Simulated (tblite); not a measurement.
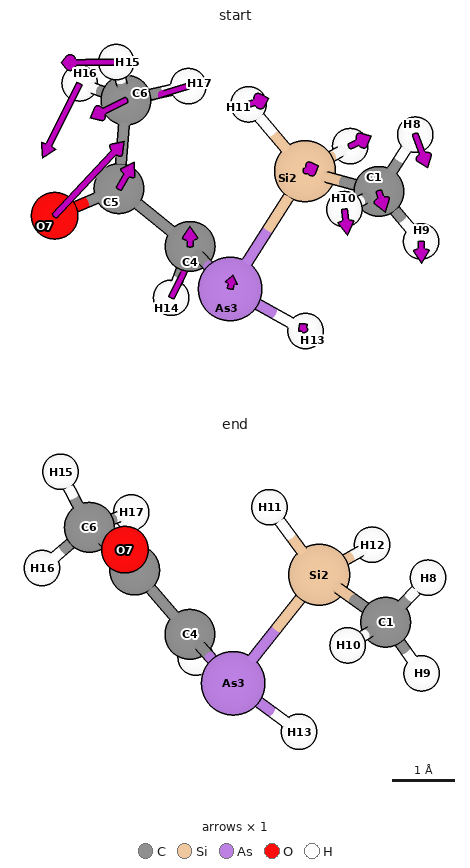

The structure of C4H10AsOSi (multiplicity 2) before (top) and after (bottom) a relaxation, at one scale. The purple arrows give the displacements, at their true length.

A ball-and-stick model, seen from a free direction.

These are results of GFN2-xTB geometry optimisation, gas phase (tblite 0.8.0), not measurements. 

Question: What changed between the two?

Answer: The energy falls by 25.1 kcal/mol in 116 geometry steps. The largest move after the best rigid fit is that of O7, 1.93 Å. Largest moves by element: O 1.93 Å, H 1.40 Å, C 0.85 Å, Si 0.34 Å, As 0.25 Å. Among the contacts that change: As3–O7 3.274 → 2.801 Å, As3–C4 1.983 → 1.873 Å, C4–C5 1.511 → 1.414 Å, Si2–As3 2.312 → 2.366 Å. Bond angles that change, for instance: As3–C4–H14 110.1° → 125.8°, C5–C4–H14 110.2° → 121.1°, Si2–As3–C4 92.4° → 98.8°. Among other motions, groups turn about C5–C6 by about 45°.

Run time: the GFN2-xTB geometry optimisation behind this (17 atoms in its input) took 0.78 s on one thread of Arm Neoverse V2, with a peak memory of 0.18 GiB. The host was shared, so the time is rough.
